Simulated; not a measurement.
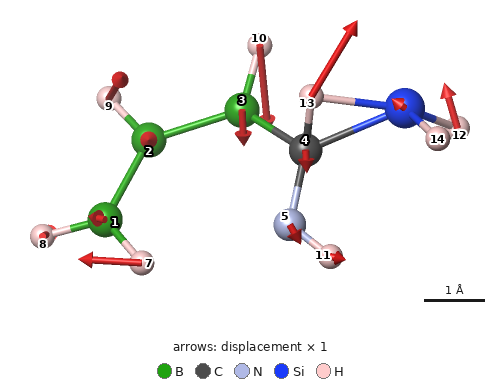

This is a relaxation of CH₈B₃NSi. The starting structure is drawn; red arrows show the displacements, at their true length. The two geometries are superimposed by the best rigid fit.

The picture is a ball-and-stick view, seen at a tilt.

The run was meant to prepare an end point of a later path (hydrogen shift) calculation, from a guessed geometry; whether the relaxed structure still is that end point isn't judged here.

Computed with RKS PBE0/6-31G. Settings: no spin polarisation; force threshold 0.02 eV/Å; at most 50 steps.

Q: Which element moves most?

A: Hydrogen: up to 1.69 Å, against 0.66 Å for boron.

Q: Describe the change and its energy.

A: The energy falls by 593.3 kJ/mol in 27 accepted moves (30 points after the start). Largest force component: 6.3 eV/Å at the start, 0.017 eV/Å at the end. The line search rejected the trial steps at points 14, 16, 25 of the run, counted from 0. An H atom moves most after the best rigid fit: 1.69 Å. By element the largest moves are H 1.69 Å, B 0.66 Å, C 0.40 Å, N 0.39 Å, Si 0.31 Å. Some distances before and after: C–H 1.090 → 2.859 Å, C–Si 1.819 → 1.945 Å, H–Si 1.615 → 1.505 Å, B–H 1.131 → 1.202 Å. Bonds break: C–H (1.09 → 2.86 Å). Among the angles between lasting bonds that change: C–Si–H 36.4° → 111.3°, H–Si–H 141.2° → 108.4°, B–B–C 129.4° → 121.5°. Among other motions, groups turn about B–B by about 90°, B–B by about 90°, B–C by about 60°.

Run time: the PBE0/6-31G relaxation behind this (14 atoms in its input) took 4.9 min (wall time) on one thread of Arm Neoverse N1, with a peak memory of 0.19 GiB. Launch command: `dft run input.yaml --threads 1 --pin off --max-ram 2048MiB --backend cpu --events-out ev --progress --plain --runs-dir out`. The host was shared with other jobs. The program was a development build.
